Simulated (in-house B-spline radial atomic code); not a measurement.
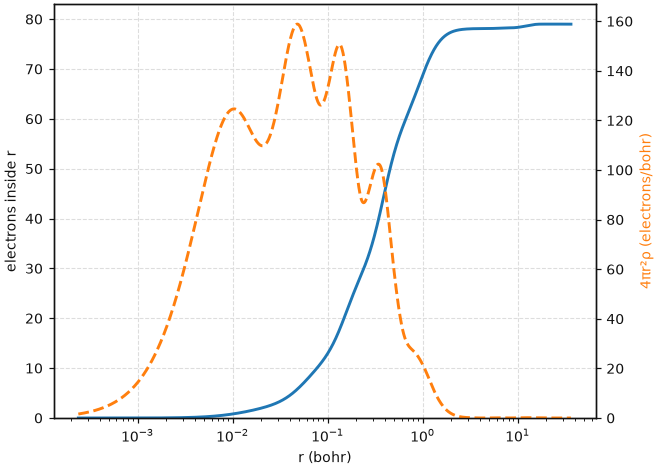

The Po⁵⁺ ion; electrons: [Kr] 4d10 4f14 5s2 5p5 5d10 6s1 7g1 (open shells shared over both j by 2j + 1). Theory: Dirac-Hartree-Fock, average of configuration, Fermi nucleus, basis-set limit (computed with an in-house B-spline radial code).

```
Z = 84
electrons = 79.0
configuration = [Kr] 4d10 4f14 5s2 5p5 5d10 6s1 7g1
hamiltonian = dirac
method = hf
spin_polarised = False
nucleus = fermi
rms_radius = 5.5628
mass_number = 209
atomic_mass = 208.982430361
speed_of_light = 137.035999084
```

The plot shows the number of electrons inside radius r (solid) and the radial density 4πr²ρ (dashed).

What does the plot show?

The count levels off at 79 electrons. Half of them lie within 0.340 bohr, 90 % within 1.12 bohr and 99 % within 6.46 bohr. The radial density has minima at 0.021, 0.084 and 0.24 bohr, where the count stands at 2.0, 10.9 and 29.9; these part the shells that the density resolves.

The run behind this needed 2.1 s of wall time on one thread (processor not recorded).
